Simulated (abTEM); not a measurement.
# Diffracted beams against thickness: MgSe along [100]

MgSe in the hexagonal space group P6₃mc; a = 4.248 Å and c = 6.881 Å. A parallel beam of 200 keV electrons enters along [100]; the intensities behind ever thicker crystals come from a multislice simulation (abTEM) with the atoms at rest. Each diffracted beam stands for itself alone; its equivalents by symmetry are as strong.

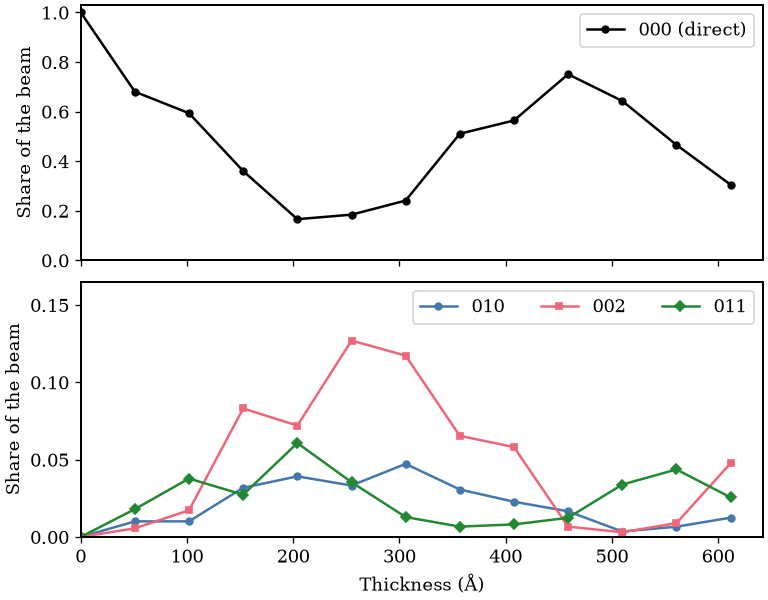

The direct beam falls to 17 % near 204 Å and is back at 75 % near 459 Å. This swing comes from repeated scattering: what leaves the direct beam returns to it further down. The strongest diffracted beam, 002, reaches 12.7 % at 255 Å. The potential includes the change by bonding. With free atoms instead, the largest difference among the thicknesses shown is on 000 at 357 Å: 46.2 instead of 51.1 %. The points lie 51 Å apart, so quicker swings would not show. MgSe normally takes another structure (Fm3̄m).

The run (abTEM, diffraction pattern, MgSe) took 48 s on 1 thread of Arm Neoverse N1, shared host.
